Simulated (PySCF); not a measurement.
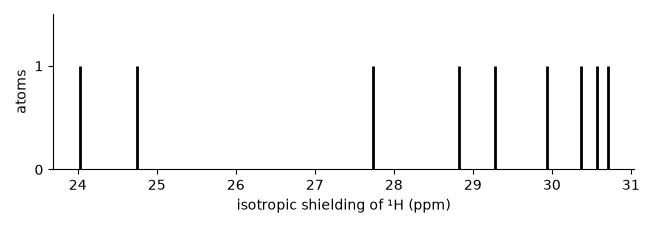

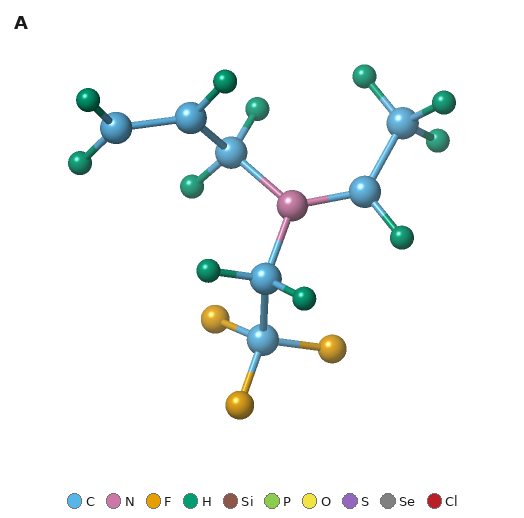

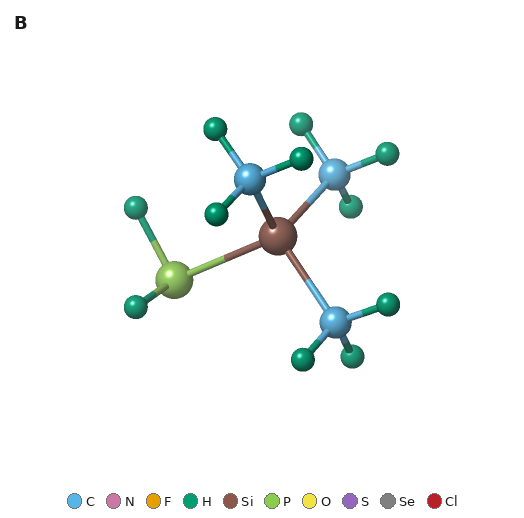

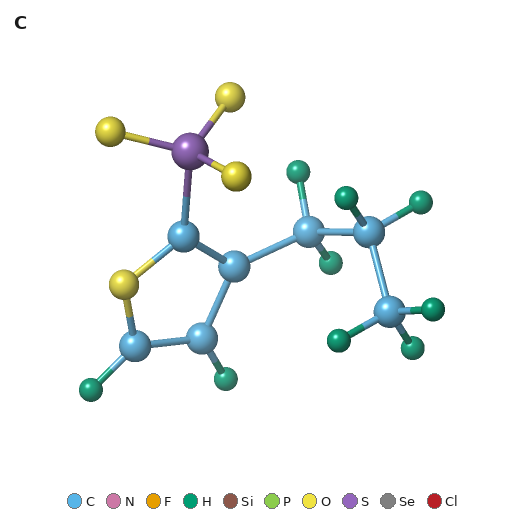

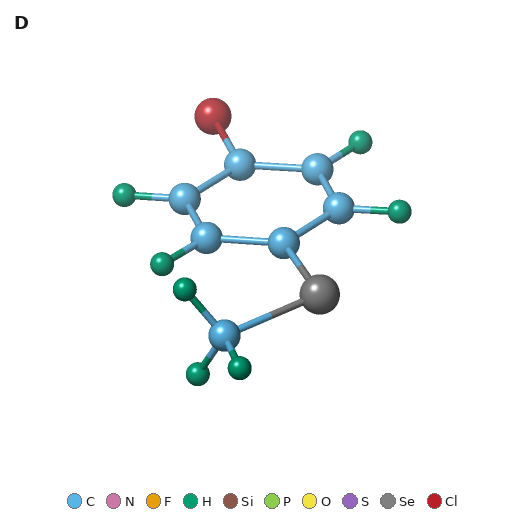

The sticks are computed shieldings of one of the molecules, for one fixed geometry (PBE0-D3(BJ)/def2-SVP) without averaging over rotations. Low shielding means a high chemical shift. Method: GIAO PBE0/pcSseg-1 NMR shielding, non-relativistic, IEF-PCM tetrahydrofuran (PySCF 2.14.0).

Which molecule gives this pattern?

Answer. C, `CCCc1ccoc1S(=O)(=O)[O-]`. Its 9 H atoms give lines at 24.02, 24.76, 27.74, 28.82, 29.28, 29.94, 30.37, 30.57, 30.70 ppm.

Cost: 4 timed runs behind this (PBE0/pcSseg-1 NMR shielding; inputs of 16 to 22 atoms) needed 11 to 78 s of wall time each, on one thread of various Arm Neoverse and Intel Xeon processors. The hosts were shared with other jobs, which can slow a run.
